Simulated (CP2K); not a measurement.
# Core excitations of phosphorus pentafluoride, part 2 of 2

Where do the core excitations of phosphorus pentafluoride lie (F K edge), and which settings decide that?

CP2K 2026.2; core excitations of phosphorus pentafluoride by linear-response TDDFT with core-valence separation.

So far. Step 2 (Geometry): The optimisation converged. Bond lengths (Å): F1–P2 1.588, P2–F3 1.588, P2–F4 1.571, P2–F5 1.571, P2–F6 1.571. Step 4 (GW2X correction, F K edge): Against PBEh(45%) in aug-cc-pVDZ, the leading lines move by +6.53 eV (F1, to 689.31) and +6.47 eV (F4, to 689.50).

### Step 5. Another functional, F K edge

Level of this step: core excitations by linear-response TDDFT with core-valence separation, all-electron GAPW, PBEh(60%) (CP2K).

Changed: functional from PBEh(45%) to PBEh(60%).

Contents of run.inp:

```
&GLOBAL
  PROJECT mol
  RUN_TYPE ENERGY
  PRINT_LEVEL LOW
  PREFERRED_DIAG_LIBRARY SCALAPACK
&END GLOBAL
&FORCE_EVAL
  &DFT
    BASIS_SET_FILE_NAME EMSL_BASIS_SETS
    POTENTIAL_FILE_NAME POTENTIAL
    AUTO_BASIS RI_XAS MEDIUM
    CHARGE 0
    &MGRID
      CUTOFF 300
      REL_CUTOFF 50
      NGRIDS 5
    &END MGRID
    &QS
      METHOD GAPW
    &END QS
    &POISSON
      PERIODIC NONE
      PSOLVER WAVELET
    &END POISSON
    &SCF
      SCF_GUESS ATOMIC
      EPS_SCF 1.0E-07
      MAX_SCF 60
    &END SCF
    &XC
      &XC_FUNCTIONAL
        &HYB_GGA_XC_PBEH
          _BETA 0.60
        &END HYB_GGA_XC_PBEH
      &END XC_FUNCTIONAL
      &HF
        FRACTION 0.6
        &MEMORY
          MAX_MEMORY 3000
        &END MEMORY
      &END HF
    &END XC
    &XAS_TDP
      &DONOR_STATES
        DEFINE_EXCITED BY_INDEX
        ATOM_LIST 1 4
        STATE_TYPES 1s 1s
        N_SEARCH 10
        LOCALIZE
      &END DONOR_STATES
      TAMM_DANCOFF T
      N_EXCITED 30
      GRID F 150 200
      &KERNEL
        RI_REGION 3
        &XC_FUNCTIONAL
          &HYB_GGA_XC_PBEH
            _BETA 0.60
          &END HYB_GGA_XC_PBEH
        &END XC_FUNCTIONAL
        &EXACT_EXCHANGE
          FRACTION 0.6
        &END EXACT_EXCHANGE
      &END KERNEL
    &END XAS_TDP
    &LOCALIZE
    &END LOCALIZE
  &END DFT
  &SUBSYS
    &CELL
      ABC 12 12 12
      PERIODIC NONE
    &END CELL
    &TOPOLOGY
      &CENTER_COORDINATES
      &END CENTER_COORDINATES
    &END TOPOLOGY
    &COORD
      F     0.009796   -0.000000    1.587762
      P    -0.000062    0.000000    0.000000
      F     0.009797    0.000000   -1.587762
      F     1.570495   -0.000000   -0.000000
      F    -0.795013    1.354903   -0.000000
      F    -0.795013   -1.354903   -0.000000
    &END COORD
    &KIND F
      BASIS_SET aug-cc-pVDZ
      POTENTIAL ALL
    &END KIND
    &KIND P
      BASIS_SET aug-cc-pVDZ
      POTENTIAL ALL
    &END KIND
  &END SUBSYS
&END FORCE_EVAL
```

Started as:

```
$ OMP_NUM_THREADS=2 cp2k.psmp -i run.inp -o run.out
```

Numbers of over 12 decimals in the logs are rounded to 6 here.

Log:

```text
 [... SCF ...]
 Total energy:                                              -840.212475
 [...]
  # Start of calculations for donor state of type 1s for atom   1 of kind F
    The following localized MO(s) have been associated with the donor state(s)
    based on the overlap with the components of a minimal STO basis:
                                             Spin   MO index     overlap(sum)
                                                1          5          0.99861
[...]
Mulliken population analysis retricted to the associated MO(s) yields:
                                                  Spin  MO index     charge
                                                     1         4      0.999
    Calculations done:
    First singlet XAS excitation energy (eV):                689.807555
  !===========================================================================!
  !     End of TDDFPT driven X-rays absorption spectroscopy calculations      !
  !===========================================================================!
 ENERGY| Total FORCE_EVAL ( QS ) energy [hartree]           -840.212475
```

The job ended after 34 s (2 threads of Arm Neoverse V2, shared host; peak memory 1.4 GiB).

Against PBEh(45%) in aug-cc-pVDZ, the leading lines move by +7.09 eV (F1, to 689.87) and +6.78 eV (F4, to 689.81); the strength of F1's goes from 0.0199 to 0.0279. The next line of F1 over the strength cut lies 3.38 eV higher, against 2.78.

### Step 6. GW2X on another functional, F K edge

Changed: functional from PBEh(45%) to PBEh(60%) and GW2X switched on. The orbitals of the earlier run with this functional and basis are copied in, so most of the SCF is skipped.

Contents of run.inp:

```
&GLOBAL
  PROJECT mol
  RUN_TYPE ENERGY
  PRINT_LEVEL LOW
  PREFERRED_DIAG_LIBRARY SCALAPACK
&END GLOBAL
&FORCE_EVAL
  &DFT
    BASIS_SET_FILE_NAME EMSL_BASIS_SETS
    POTENTIAL_FILE_NAME POTENTIAL
    AUTO_BASIS RI_XAS MEDIUM
    CHARGE 0
    &MGRID
      CUTOFF 300
      REL_CUTOFF 50
      NGRIDS 5
    &END MGRID
    &QS
      METHOD GAPW
    &END QS
    &POISSON
      PERIODIC NONE
      PSOLVER WAVELET
    &END POISSON
    &SCF
      SCF_GUESS RESTART
      EPS_SCF 1.0E-07
      MAX_SCF 60
    &END SCF
    &XC
      &XC_FUNCTIONAL
        &HYB_GGA_XC_PBEH
          _BETA 0.60
        &END HYB_GGA_XC_PBEH
      &END XC_FUNCTIONAL
      &HF
        FRACTION 0.6
        &MEMORY
          MAX_MEMORY 3000
        &END MEMORY
      &END HF
    &END XC
    &XAS_TDP
      &DONOR_STATES
        DEFINE_EXCITED BY_INDEX
        ATOM_LIST 1 4
        STATE_TYPES 1s 1s
        N_SEARCH 10
        LOCALIZE
      &END DONOR_STATES
      TAMM_DANCOFF T
      N_EXCITED 30
      GRID F 150 200
      &KERNEL
        RI_REGION 3
        &XC_FUNCTIONAL
          &HYB_GGA_XC_PBEH
            _BETA 0.60
          &END HYB_GGA_XC_PBEH
        &END XC_FUNCTIONAL
        &EXACT_EXCHANGE
          FRACTION 0.6
        &END EXACT_EXCHANGE
      &END KERNEL
      &GW2X
      &END GW2X
    &END XAS_TDP
    &LOCALIZE
    &END LOCALIZE
  &END DFT
  &SUBSYS
    &CELL
      ABC 12 12 12
      PERIODIC NONE
    &END CELL
    &TOPOLOGY
      &CENTER_COORDINATES
      &END CENTER_COORDINATES
    &END TOPOLOGY
    &COORD
      F     0.009796   -0.000000    1.587762
      P    -0.000062    0.000000    0.000000
      F     0.009797    0.000000   -1.587762
      F     1.570495   -0.000000   -0.000000
      F    -0.795013    1.354903   -0.000000
      F    -0.795013   -1.354903   -0.000000
    &END COORD
    &KIND F
      BASIS_SET aug-cc-pVDZ
      POTENTIAL ALL
    &END KIND
    &KIND P
      BASIS_SET aug-cc-pVDZ
      POTENTIAL ALL
    &END KIND
  &END SUBSYS
&END FORCE_EVAL
```

Log:

```text
 [... SCF ...]
 Total energy:                                              -840.212475
 [...]
  # Start of calculations for donor state of type 1s for atom   1 of kind F
    The following localized MO(s) have been associated with the donor state(s)
    based on the overlap with the components of a minimal STO basis:
                                             Spin   MO index     overlap(sum)
                                                1          5          0.99861
[...]
4                        0.000017
      Final GW2X shift for this donor MO (eV):  -1.883913
    Calculations done:
    First singlet XAS excitation energy (eV):                687.923650
    Ionization potentials for XPS (GW2X):                    694.399263
  !===========================================================================!
  !     End of TDDFPT driven X-rays absorption spectroscopy calculations      !
  !===========================================================================!
 ENERGY| Total FORCE_EVAL ( QS ) energy [hartree]           -838.105367
```

Elapsed: 16 s, on 2 threads; peak memory 1.4 GiB.

The closing ENERGY line (-838.105 Ha) differs from the SCF total energy (-840.212 Ha); it is printed after the GW2X step and isn't used here.

Against PBEh(45%) in aug-cc-pVDZ, the leading lines move by +5.27 eV (F1, to 688.05) and +4.89 eV (F4, to 687.92). The next line of F1 over the strength cut lies 3.38 eV higher, against 2.78.

```
atom  GW2X shift (eV)  core ionisation energy (eV)  leading line (eV)  term value (eV)
  F1            -1.82                       693.44             688.05             5.39
  F4            -1.88                       694.40             687.92             6.48
```

### Step 7. The F K edge level by level

```
           level  exact exchange (%)  F1 (eV)  F4 (eV)
       PBEh(45%)                  45   682.78   683.03
       PBEh(60%)                  60   689.87   689.81
PBEh(45%) + GW2X                  45   689.31   689.50
PBEh(60%) + GW2X                  60   688.05   687.92
```

Leading lines.

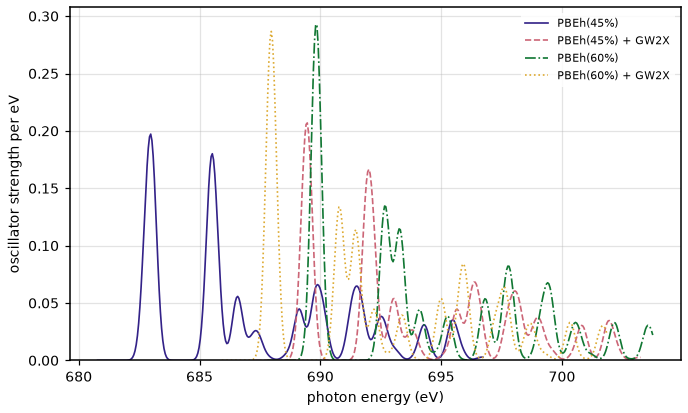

The spectrum at each level.

### Step 8. Summary of results

```
F 1s ionisation energy, PBEh(45%) + GW2X  : F1 693.40 and F4 694.33 eV
F K edge, leading lines, PBEh(45%) + GW2X : F1 689.31 eV and F4 689.50 eV
```

What this shows: With GW2X the ionisation energy of F1 follows the functional less (693.40 and 693.44 eV) than the term value does (4.09 and 5.39 eV). At the F K edge the leading line of F1 moves from 682.8 eV (PBEh(45%)) to 689.9 eV (PBEh(60%)); with GW2X it lies at 689.3 eV (PBEh(45%)) and 688.0 eV (PBEh(60%)). At PBEh(45%) + GW2X the leading lines run from F1 (bonded to P) to F4 (bonded to P) over 0.19 eV. Runs at the P K edge aren't shown: these contracted bases don't describe a second-row 1s level, and GW2X moved it by tens of eV. Lines are vertical, at one geometry, with no vibrational structure. GW2X ionisation energies and lines can be off by 1 to 2 eV either way, and a good line position may hide errors that cancel. These values hold no scalar relativity, about 0.7 eV for F 1s. Rydberg lines, and the discretised continuum above threshold, depend on the basis and the box.

[Banner, clock and machine lines of the logs are left out without a mark of their own.]

[Logs are printed without paths, hosts, clocks, repeated set-up lines and the standing remarks that a program may print on its own settings, such as how far it seeks lower states.]

[Hosts, paths, dates, database ids (printed as entryN), source tags and the programs' standing remarks are cut or masked in the printed files.]
